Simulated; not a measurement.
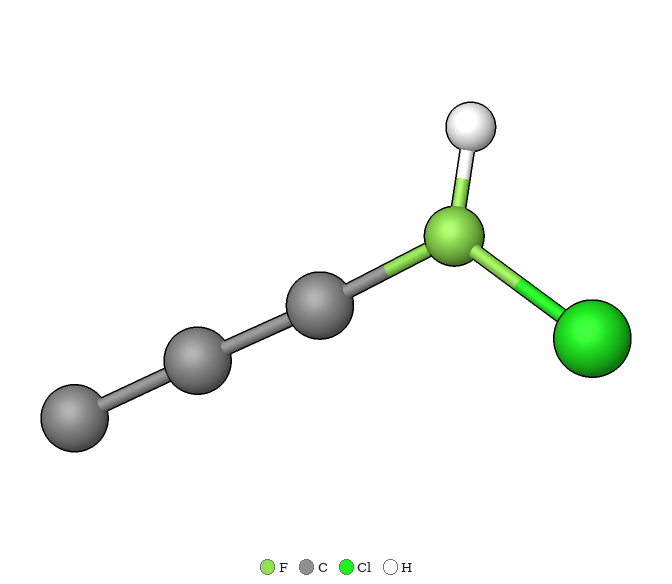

Starting geometry of the run.

The calculation was set up as follows.

```yaml
crystal:
  periodic: [false, false, false]
  atoms:
    - {symbol: F, position_ang: [0.180293, 1.029671, -0.030923]}
    - {symbol: C, position_ang: [-0.168301, -1.506727, 0.181745]}
    - {symbol: C, position_ang: [-0.022255, -0.308679, 0.054367]}
    - {symbol: C, position_ang: [-0.325044, -2.717146, 0.297342]}
    - {symbol: Cl, position_ang: [-0.456455, 1.952439, -1.200304]}
    - {symbol: H, position_ang: [0.695070, 1.457616, 0.585492]}
basis:
  gaussian: {orbitals: def2-SVP}
total_charge: 1
hamiltonian: {xc: pbe, dispersion: d4}
relax: {f_tol: 0.03, max_steps: 250}
```

It was started with:

```sh
dft run in.yaml --threads 2 --pin off --events-out ev --progress --plain --max-ram 4352MiB
```

Result (its end):

```
mean field -18328.69434546 eV, -673.5670935605 hartree, gradient 2.2e-5 eV, S^2 0.000000; 7 other end points of the search recorded, 0 dependent functions left out
the calculation of the forces begins
reference -18328.69437086 eV, -673.5670944937 hartree; 22, 22 occupied and 57, 57 virtual orbitals, 875 factors
Total energy: -18328.76874721 eV, -673.5698277743 hartree
Atom 0 at    -0.348582     1.835966    -1.096653 Å, force     0.003223    -0.007330     0.005864 eV/Å
Atom 1 at     0.025139    -1.859611     0.564694 Å, force    -0.001772     0.014593    -0.007491 eV/Å
Atom 2 at     0.010423    -0.662712     0.180926 Å, force     0.001967    -0.015990     0.008983 eV/Å
Atom 3 at     0.054202    -3.140337     0.998715 Å, force     0.001785    -0.006702     0.003585 eV/Å
Atom 4 at     0.192020     3.344115    -0.564015 Å, force     0.000684     0.001642    -0.000052 eV/Å
Atom 5 at    -0.029893     0.389754    -0.195948 Å, force    -0.005887     0.013788    -0.010890 eV/Å
Dipole moment:     0.092582    -1.078303     0.442671 e Å
```

A run of the calculation behind this (6 atoms in its input) took 30 s of wall time on 2 threads of Intel Xeon 6975P-C. The host was shared, so the time is rough. The program was a development build.
